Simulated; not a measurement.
**Al4 slab: single point**

The task, for Al4 slab: one run (single point).

Computed with an electronic-structure code (DFT PBE+D3(BJ), scalar-relativistic, plane waves, PAW, unless a step's input says otherwise).

### Step 1. The system as given

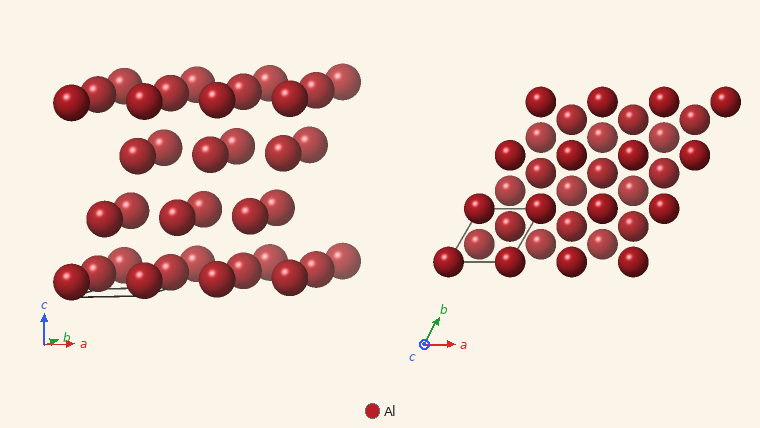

Start, viewed from the side (left, normal up) and from above (right); aluminium red. 3×3×1 cells are drawn. Atoms on the faces are drawn again on the opposite ones.

Structure file:

```cif
data_structure
_symmetry_space_group_name_H-M 'P-3m1'
_symmetry_Int_Tables_number 164
_cell_length_a 2.8638
_cell_length_b 2.8638
_cell_length_c 29.0148
_cell_angle_alpha 90.000
_cell_angle_beta 90.000
_cell_angle_gamma 120.000
_cell_volume 206.08
loop_
_atom_site_label
_atom_site_type_symbol
_atom_site_symmetry_multiplicity
_atom_site_Wyckoff_symbol
_atom_site_fract_x
_atom_site_fract_y
_atom_site_fract_z
_atom_site_occupancy
Al1 Al 2 c 0.00000 0.00000 0.87912 1
Al2 Al 2 d 0.66667 0.33333 0.95971 1
```

### Step 2. Single point: Al4 slab, no spin

The cell repeats along c, and a dipole correction in the vacuum removes the field between the copies.

Input file input.yaml:

```yaml
crystal:
  lattice:
    - [2.8637824638, 0.0, 0.0]
    - [1.4318912319, 2.4801083646, 0.0]
    - [0.0, 0.0, 29.0148057707]
  atoms:
    - { symbol: Al, position: [0.0, 0.0, 0.2067909759] }
    - { symbol: Al, position: [0.3333333333, 0.3333333333, 0.2873797831] }
    - { symbol: Al, position: [0.6666666667, 0.6666666667, 0.3679685904] }
    - { symbol: Al, position: [0.0, 0.0, 0.4485573977] }
scf:
  occupations: { method: gaussian, width: 0.1 }
output:
  forces: true
  stress: false
  write_density: true
  write_potential: true
  elf: true
  volumetric_format: npy
hamiltonian:
  xc: pbe
  dispersion: d3bj
efield:
  axis: 3
  dipole_correction: true
kpoints:
  mp_grid: { grid: [15, 15, 1] }
```

Launch:

```bash
> dft run input.yaml --threads 8 --pin off --max-ram 20480MiB --backend cpu --events-out ev --progress --plain --runs-dir out
```

Log:

```text
Warning: RAYON_NUM_THREADS=8 ignored (pool sized by the plan → 8); use --threads N
Engine: dft, aarch64-unknown-linux-gnu
Pseudopotentials: kind: paw
Pseudopotential: Al, paw, valence charge 3, recommended cutoff 420 eV (normal), Al.paw
Functional definition: PBE
  parameter kappa = 0.804
  parameter beta = 0.06672455060314922
  exchange = pbe_x(kappa = kappa, mu = beta*pi^2/3)
  correlation = pbe_c(beta = beta)
Crystal: 4 atoms, lattice volume = 206.077 Å³
Basis set: ecut = 420 eV, 4045 PW (Γ), exchange–correlation on 40×40×400 points (8 copies of the dense FFT grid, shifted against one another)
Bands: 10, of which v1, the nominal top of the filled ones, is band 6 counted from 1 (5 counted from 0)
Symmetry: 6 space group operations
k-points: 27 of 225 (time reversal used)
Non-local potential: Al, projectors of the file, l = 0: 2, l = 1: 2, l = 2: 1
PAW form: soft (Blöchl's): semilocal exchange-correlation on the pseudo side does not see the compensation charge
PAW one-centre angular grid: Al, 110 points (default); XC on 64 Gauss nodes
Initial density: superposition of atomic densities (neutral atoms: chi_scale 0, normalization atom), corrected by the library's trained network
Initial wavefunctions: pseudopotential atomic-orbital guess
Functional: x = pbe(κ = 0.804, μ = 0.2195149727645171), c = pbe(β = 0.06672455060314922)
SCF iter   1: F=—  HF=-2150.264588 eV  |F-HF|=—  |Δ(HF+E_count)|=         —  Δρ=9.74e-4  dr2=1.91e-2  ethr=1.77e-3  p=-0.000 e·Å  D=-1.38e-8 V/Å  ΔV_dip=0.00 eV  dr2_dipole=1.15e-7  V_vac-E_F(+/−)=3.94/3.94 eV  ⟨swp⟩=8.6  Hψ=2480  notcnv=0
efield: sawtooth ramp at fractional position 0.7777 (placed from the atoms, in the widest stretch of the axis that holds none; the zero of the levels goes with the place), width 0.1000; the density the first Hamiltonian is built on has a dipole p = -0.000 e·Å; the dipole correction subtracts the counter field D = -1.38e-8 V/Å, which shifts the + side's vacuum level by +0.00 eV against the − side's; the planar-averaged density in the ramp window peaks in size at 1.4e-6 e/Å³
preconditioner: auto → LDOS  [metal: Δε(μ)=0.050 eV  Ē_g=6.453 eV  σ=0.100 eV  W_gap=0.28  n_scr=14 (ndim 8)  ℏωp=9.0 eV  f_vac=0.580  D(μ)=2.03/eV (n_scr^D=12)  β→1.0]
SCF iter   2: F=—  HF=-2150.264183 eV  |F-HF|=—  |Δ(HF+E_count)|=   4.05e-4  Δρ=2.53e-4  dr2=3.67e-4  ethr=1.59e-4  p=0.000 e·Å  D=7.30e-6 V/Å  ΔV_dip=-0.00 eV  dr2_dipole=1.52e-7  V_vac-E_F(+/−)=4.04/4.04 eV  ⟨swp⟩=1.7  Hψ=543  notcnv=0  defer=3
SCF iter   3: F=—  HF=-2150.264200 eV  |F-HF|=—  |Δ(HF+E_count)|=   1.65e-5  Δρ=7.39e-5  dr2=5.45e-5  ethr=3.06e-6  p=0.000 e·Å  D=1.17e-5 V/Å  ΔV_dip=-0.00 eV  dr2_dipole=9.67e-12  V_vac-E_F(+/−)=4.04/4.04 eV  ⟨swp⟩=2.4  Hψ=478  notcnv=0  defer=3
SCF iter   4: F=—  HF=-2150.264158 eV  |F-HF|=—  |Δ(HF+E_count)|=   4.18e-5  Δρ=1.51e-5  dr2=1.12e-6  ethr=4.54e-7  p=-0.000 e·Å  D=-3.17e-6 V/Å  ΔV_dip=0.00 eV  dr2_dipole=1.38e-9  V_vac-E_F(+/−)=4.05/4.05 eV  ⟨swp⟩=2.4  Hψ=412  notcnv=0  defer=3
iter 5 did not close the SCF: its close was put off for the readings that it lacked (scf_convergence_deferred on its scf_iter line)
SCF iter   5: F=-2150.264158 eV  HF=-2150.264158 eV  |F-HF|=1.16e-7  |Δ(HF+E_count)|=   4.19e-7  Δρ=3.31e-6  dr2=5.33e-8  ethr=9.35e-9  p=0.000 e·Å  D=4.08e-8 V/Å  ΔV_dip=-0.00 eV  dr2_dipole=4.82e-11  V_vac-E_F(+/−)=4.04/4.04 eV  ⟨swp⟩=2.4  Hψ=462  notcnv=0  defer=3
SCF iter   6: F=-2150.264158 eV  HF=-2150.264158 eV  |F-HF|=1.35e-8  |Δ(HF+E_count)|=   1.32e-7  Δρ=7.08e-7  dr2=1.53e-9  ethr=4.44e-10  p=0.000 e·Å  D=5.50e-8 V/Å  ΔV_dip=-0.00 eV  dr2_dipole=2.56e-13  V_vac-E_F(+/−)=4.04/4.04 eV  ⟨swp⟩=11.6  Hψ=2455  notcnv=0
SCF 1 converged in 6 iterations: F = -2150.264158 eV  dr2 = 1.53e-9
WARN: The input density's exchange-correlation potential varies sharply where the density is thin. Do not read a vacuum level from v_tot or v_xc, or from such a field of the output density. On a cell that repeats whose density bears no net charge and no dipole along the vacuum's axis use v_es (v_loc + v_h of the components); under efield.dipole_correction with no amplitude use v_es + v_field, which holds any external_charges[].barrier, or the levels of the report's work_function block, which leave it out; under a non-zero efield.amplitude the vacuum is tilted and has no level; on a cell that repeats and bears such a dipole with no correction it is tilted too, and efield.dipole_correction with no amplitude gives each side of its ramp a level where efield: is served; in a cell that repeats whose density bears a net charge (total_charge, or a fill off its count) it is curved and has none; of a slab under crystal.periodic whose density bears no net charge use v_es, which has a level on each side, short of where the two are joined; of another it falls or rises all the way out and has none; of a slab beside external_charges read slab_vacuum_level instead, which it has where they leave it neutral. The grid or the basis barely resolves most such structure, and the values can differ between equally converged runs; as a rule a tighter scf.convergence.dr2_threshold does not remove it. Where the density itself ripples (under the LDA too) a higher basis.ecutwfc lessens it. The files hold the spikes' plane waves up to the density's cutoff. Files: v_tot and the like, and their columns of v_z.tsv (output.write_potential); v_xc and the like, and their columns of v_comp_z.tsv (output.write_potential_components); where files of the output density stand in their place, no point of their own thin density is over the threshold below, and this is of outcome.potential() and, of a run that writes arrays (npy), the arrays of these names. Measured: with its Gaussian average of σ = 0.25 Å subtracted twice, the exchange-correlation potential is over 0.1 eV at 11 of the grid points where the equally averaged density (valence and model cores) is under 1e-3 e/Å³, and 0.262 eV at the most among them, at an averaged density of 2.0e-7 e/Å³. See output.write_potential in the manual, Limitations
SCF converged after 6 iterations
Free energy (F): -2150.264158 eV
Harris-Foulkes:  -2150.264158 eV  (|F-HF|=1.35e-8)
Internal energy: -2150.254038 eV  (E = F + TS)
E sigma→0 (E₀):  -2150.259098 eV
Entropy (-TS):   -0.010120 eV (-2.530 meV/atom)
Fermi energy:    -0.148815 eV
Dipole field:    D = 0.000001 V/Å  (p = 0.000001 e·Å, saw-weighted, corrected)
Work function:   Φ+ = 4.0448 eV   Φ− = 4.0448 eV
Levels:          The Fermi level and band energies are counted from a zero that moves with the ramp; work functions are not
--- Per-component energies (eV) ---
  E_band       = -51.974333
  E_kinetic    = 87.088605
  E_local      = -4059.290271  (includes V_loc(G=0)·N_el)
  E_nonlocal   = 41.699043
  E_hartree    = 2002.888582
  E_xc         = -156.641059
  E_vxc        = -112.733835  (∫ρ·V_xc dr)
  E_paw        = -1869.175411  (= ΣΔE_a)
  E_vpaw       = -14.513652  (= ΣTr[D̂ρ^β])
  E_aug_tail   = -0.000009  (compensation charges beyond the density's cutoff)
  E_efield     = 0.000000  (sawtooth field / dipole correction)
  E_vefield    = 0.000000  (∫n·V_field dr)
  E_ewald      = 1804.184966
  E_disp       = -1.008484  (pairwise vdW)
  E_smearing   = -0.010120  (= −TS)
  E_closure    = 0.000000  (closes the sum)
  Σ components = -2150.264158   (vs F -2150.264158, Δ=0.00e0)
--- Forces (eV/Å), atoms counted from 1 ---
  atom   1  Al    -0.00000000     0.00000000     0.06714762
  atom   2  Al     0.00000000     0.00000000     0.11447528
  atom   3  Al     0.00000000    -0.00000000    -0.11447587
  atom   4  Al     0.00000000    -0.00000000    -0.06714685
  max |Σ_I F_I| component: 1.84e-7 eV/Å
--- Band table (eV; the first three rows and the last of 27) ---
  k-point 0: bands = ["-10.9089", "-9.8749", "-8.2319", "-6.0271", "-3.5470", "-0.6719", "1.9187", "3.3540", "3.8272", "4.4263"]
  k-point 1: bands = ["-10.8022", "-9.7688", "-8.1265", "-5.9219", "-3.4468", "-0.5721", "2.0182", "3.4588", "3.9341", "4.5316"]
  k-point 2: bands = ["-10.4827", "-9.4510", "-7.8111", "-5.6070", "-3.1464", "-0.2746", "2.3107", "3.7694", "4.2524", "4.8414"]
  k-point 26: bands = ["-3.1977", "-3.1072", "-3.1072", "-2.2357", "-2.2357", "-2.1343", "-0.7717", "-0.7717", "0.2187", "1.7006"]
```

Run time: 2.3 s. Hardware: 8 threads of Arm Neoverse N1, shared host; peak memory 0.52 GiB.

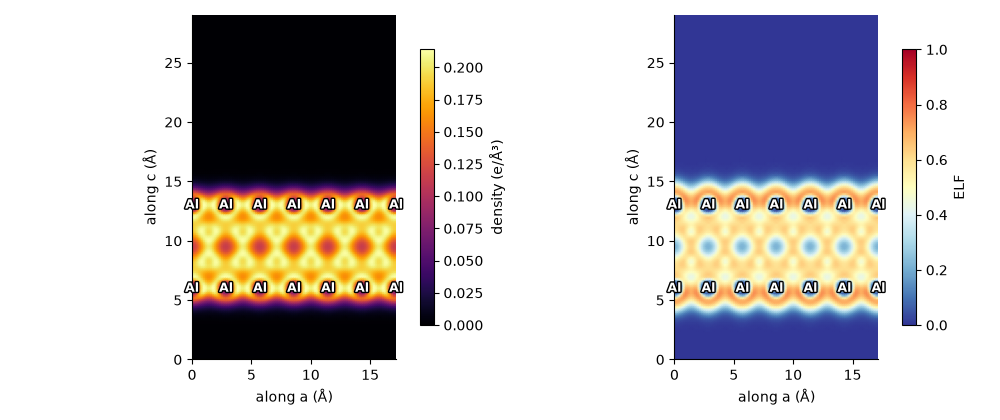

Density (left) and ELF (right) in a lattice plane of the grid's cell (edges 2.86 and 29.01 Å, at 0.000 of the third edge), which holds Al. Only atoms in the plane are labelled. Both are smooth fields of the valence electrons: close to the nuclei they are not physical.

Outside the cores ELF peaks at 0.77 beside Al, off the lines to its neighbours, 1.1 Å from Al; 0.65 on the Al–Al line, 1.1 Å from Al.

### Step 3. Summary of results

```
step  energy (eV)  gap on the mesh (eV)   time
   2    -2150.259                  0.00  2.3 s
```

What this shows: The values hold for the settings typed; their convergence was not tested in this session.
